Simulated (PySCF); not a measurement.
## C6H11F3Si: a changed input and its effect

System: C6H11F3Si.
Method of run A: GIAO PBE0/pcSseg-1 NMR shielding, non-relativistic, IEF-PCM chloroform (PySCF 2.14.0).

The geometry comes from this level: PBE0-D3(BJ)/def2-SVP. Text and figures count atoms from 1; the logs count them from 0 in places.

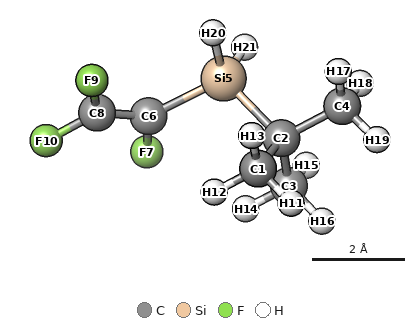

Fig. 1: The structure (ball-and-stick view, seen at a tilt; atoms are numbered from 1 in the order of the input). Bond lengths as drawn: C–C 1.34 to 1.53 Å, C–F 1.31 to 1.35 Å, C–H 1.10 Å, C–Si 1.88 to 1.90 Å and H–Si 1.49 Å.

### The input, run A
```
{"job": {"kind": "nmr", "xc": "PBE0", "basis": "pcSseg-1", "solvent": "chloroform", "pop": false}, "charge": 0, "multiplicity": 1}
C     -0.752056     0.884786     1.236543
C     -0.867232    -0.133088     0.098453
C     -1.192639     0.582698    -1.215565
C     -1.950956    -1.164895     0.421864
Si     0.793786    -1.042502    -0.074249
C      2.152368     0.180099    -0.525036
F      2.095386     0.717466    -1.762435
C      3.147458     0.602167     0.262319
F      3.323434     0.181377     1.490679
F      4.056063     1.473829    -0.083649
H     -1.708242     1.420964     1.368351
H      0.023500     1.640211     1.031822
H     -0.507705     0.403386     2.197330
H     -0.415262     1.311720    -1.490970
H     -1.295201    -0.126095    -2.052920
H     -2.148637     1.127909    -1.124671
H     -1.745018    -1.697978     1.364311
H     -2.052444    -1.917208    -0.376968
H     -2.930725    -0.667603     0.532529
H      1.177559    -1.700568     1.209088
H      0.727924    -2.054389    -1.172639
```

The first line tells a small driver script what to run in PySCF; the rest is the geometry in Å.

Launched with:
```bash
OMP_NUM_THREADS=1 python <driver script> task.json out
```

Hardware: 1 CPU thread, shared host.

### Output (run A)
```
coarse grid: 18224 points
cycle   1  E = -823.2990260901  dE =  1.140e+00  |g| = 7.866e-01  |ddm| = 3.986e+00
cycle   2  E = -823.1778805215  dE =  1.211e-01  |g| = 1.152e+00  |ddm| = 1.273e+00
cycle   3  E = -823.4164974106  dE = -2.386e-01  |g| = 9.788e-02  |ddm| = 8.054e-01
cycle   4  E = -823.4179030314  dE = -1.406e-03  |g| = 5.104e-02  |ddm| = 1.079e-01
cycle   5  E = -823.4184009722  dE = -4.979e-04  |g| = 1.121e-02  |ddm| = 4.441e-02
cycle   6  E = -823.4184200635  dE = -1.909e-05  |g| = 4.801e-03  |ddm| = 1.091e-02
cycle   7  E = -823.4184251002  dE = -5.037e-06  |g| = 6.408e-04  |ddm| = 3.899e-03
final grid: 173080 points
cycle   8  E = -823.4956509269  dE = -5.668e-05  |g| = 9.489e-03  |ddm| = 3.659e-02
cycle   9  E = -823.4956359881  dE =  1.494e-05  |g| = 1.270e-02  |ddm| = 1.855e-02
cycle  10  E = -823.4956729668  dE = -3.698e-05  |g| = 1.105e-03  |ddm| = 1.040e-02
cycle  11  E = -823.4956731814  dE = -2.147e-07  |g| = 3.170e-04  |ddm| = 9.745e-04
cycle  12  E = -823.4956732003  dE = -1.888e-08  |g| = 1.173e-04  |ddm| = 3.267e-04
cycle  13  E = -823.4956732034  dE = -3.066e-09  |g| = 3.397e-05  |ddm| = 1.184e-04
cycle  14  E = -823.4956732036  dE = -2.478e-10  |g| = 6.522e-06  |ddm| = 3.246e-05
converged SCF energy = -823.4956732036

GIAO shielding tensors (ppm)
atom      isotropic    diamagn.    paramagn.     s11        s22        s33       span
  0 C      157.041     249.226     -92.186    142.011    144.821    184.289     42.278
  1 C      166.036     248.678     -82.641    161.430    166.870    169.810      8.380
  2 C      156.926     249.007     -92.081    143.300    143.932    183.546     40.245
  3 C      157.050     247.062     -90.013    141.619    143.349    186.181     44.562
  4 Si     387.386     882.256    -494.869    352.443    363.150    446.566     94.124
  5 C       50.567     258.253    -207.686     14.219     52.747     84.735     70.517
  6 F      389.372     472.961     -83.589    295.331    398.238    474.546    179.214
  7 C       12.839     251.323    -238.484    -74.530     53.826     59.222    133.751
  8 F      291.238     474.556    -183.318    266.926    286.421    320.367     53.441
  9 F      260.439     468.187    -207.748    202.873    274.983    303.462    100.589
 10 H       30.319      31.415      -1.096     26.636     27.779     36.540      9.904
 11 H       29.960      32.377      -2.417     25.377     29.005     35.499     10.122
 12 H       30.190      31.832      -1.643     26.465     27.558     36.546     10.081
 13 H       29.941      31.924      -1.984     24.718     29.476     35.629     10.911
 14 H       30.109      31.324      -1.215     26.613     27.268     36.448      9.835
 15 H       30.351      31.220      -0.869     26.640     27.779     36.635      9.995
 16 H       30.140      30.233      -0.093     25.850     27.742     36.827     10.977
 17 H       30.096      30.171      -0.075     25.876     27.691     36.721     10.845
 18 H       30.244      30.084       0.160     26.528     27.627     36.576     10.048
 19 H       27.073      30.933      -3.860     23.524     26.123     31.572      8.047
 20 H       26.949      30.037      -3.087     23.395     25.480     31.973      8.578
```

The input of run B differs as follows (lines with − go, lines with + come):
```diff
-"solvent": "chloroform"
-"pop": false
+"solvent": "benzene"
+"pop": true
```

How does run B compare with run A?

The total energy of run B is 0.46 kcal/mol higher: the change of the electrostatic solvation energy at this fixed geometry, without cavity or dispersion terms. The dipole moment goes from 2.03 to 1.93 D. Of all shieldings, the largest change is that of F7, by −1.2 ppm. The number of SCF iterations is the same.

### Output (run B)
```
coarse grid: 18224 points
cycle   1  E = -823.2969777675  dE =  1.142e+00  |g| = 7.907e-01  |ddm| = 3.986e+00
cycle   2  E = -823.1684929801  dE =  1.285e-01  |g| = 1.170e+00  |ddm| = 1.301e+00
cycle   3  E = -823.4155097509  dE = -2.470e-01  |g| = 1.037e-01  |ddm| = 8.349e-01
cycle   4  E = -823.4170942871  dE = -1.585e-03  |g| = 5.440e-02  |ddm| = 1.177e-01
cycle   5  E = -823.4176567098  dE = -5.624e-04  |g| = 1.234e-02  |ddm| = 4.847e-02
cycle   6  E = -823.4176809324  dE = -2.422e-05  |g| = 5.065e-03  |ddm| = 1.191e-02
cycle   7  E = -823.4176865980  dE = -5.666e-06  |g| = 7.309e-04  |ddm| = 4.152e-03
final grid: 173080 points
cycle   8  E = -823.4949126986  dE = -5.649e-05  |g| = 9.519e-03  |ddm| = 3.661e-02
cycle   9  E = -823.4948969113  dE =  1.579e-05  |g| = 1.286e-02  |ddm| = 1.875e-02
cycle  10  E = -823.4949348105  dE = -3.790e-05  |g| = 1.134e-03  |ddm| = 1.065e-02
cycle  11  E = -823.4949350395  dE = -2.290e-07  |g| = 3.324e-04  |ddm| = 1.025e-03
cycle  12  E = -823.4949350606  dE = -2.111e-08  |g| = 1.262e-04  |ddm| = 3.530e-04
cycle  13  E = -823.4949350641  dE = -3.535e-09  |g| = 3.496e-05  |ddm| = 1.265e-04
cycle  14  E = -823.4949350644  dE = -2.608e-10  |g| = 7.051e-06  |ddm| = 3.441e-05
converged SCF energy = -823.4949350644

GIAO shielding tensors (ppm)
atom      isotropic    diamagn.    paramagn.     s11        s22        s33       span
  0 C      156.836     249.132     -92.296    141.799    144.638    184.072     42.273
  1 C      166.138     248.798     -82.659    161.436    167.077    169.902      8.467
  2 C      156.755     248.885     -92.130    143.098    143.848    183.319     40.221
  3 C      156.816     247.000     -90.185    141.400    143.083    185.963     44.563
  4 Si     387.361     882.255    -494.894    352.313    363.283    446.489     94.176
  5 C       50.853     258.204    -207.352     14.403     53.164     84.991     70.588
  6 F      388.144     472.803     -84.658    293.917    396.807    473.709    179.792
  7 C       12.844     251.348    -238.504    -74.591     53.941     59.181    133.773
  8 F      290.880     474.533    -183.653    266.871    285.774    319.994     53.122
  9 F      259.467     468.121    -208.655    201.616    273.986    302.799    101.183
 10 H       30.335      31.419      -1.084     26.663     27.793     36.549      9.885
 11 H       29.965      32.368      -2.402     25.389     29.012     35.495     10.106
 12 H       30.209      31.839      -1.630     26.487     27.583     36.557     10.070
 13 H       29.910      31.865      -1.955     24.681     29.443     35.607     10.926
 14 H       30.123      31.322      -1.200     26.620     27.286     36.462      9.842
 15 H       30.375      31.225      -0.850     26.671     27.802     36.652      9.981
 16 H       30.162      30.254      -0.092     25.885     27.764     36.838     10.953
 17 H       30.111      30.187      -0.077     25.905     27.704     36.723     10.817
 18 H       30.258      30.096       0.162     26.556     27.637     36.581     10.025
 19 H       27.073      30.922      -3.850     23.525     26.123     31.571      8.045
 20 H       26.942      30.022      -3.081     23.383     25.471     31.970      8.587
```

### The two runs side by side

| quantity | run A | run B |
| --- | --- | --- |
| outcome | converged | converged |
| total energy (hartree) | −823.495673 | −823.494935 |
| HOMO (eV) | −7.23 | −7.25 |
| LUMO (eV) | −0.04 | −0.06 |
| dipole moment (D) | 2.03 | 1.93 |
| shielding of C1 (ppm) | 157.0 | 156.8 |
| shielding of C3 (ppm) | 156.9 | 156.8 |
| shielding of C4 (ppm) | 157.0 | 156.8 |
| shielding of C6 (ppm) | 50.6 | 50.9 |
| shielding of F7 (ppm) | 389.4 | 388.1 |
| shielding of F9 (ppm) | 291.2 | 290.9 |
| shielding of F10 (ppm) | 260.4 | 259.5 |
| SCF iterations | 14 | 14 |
| basis functions | 232 | 232 |
| wall time (shared host) | 54 s | 56 s |

Hardware used for the timed runs behind this: one thread of Arm Neoverse V2. The machines were shared with other jobs.
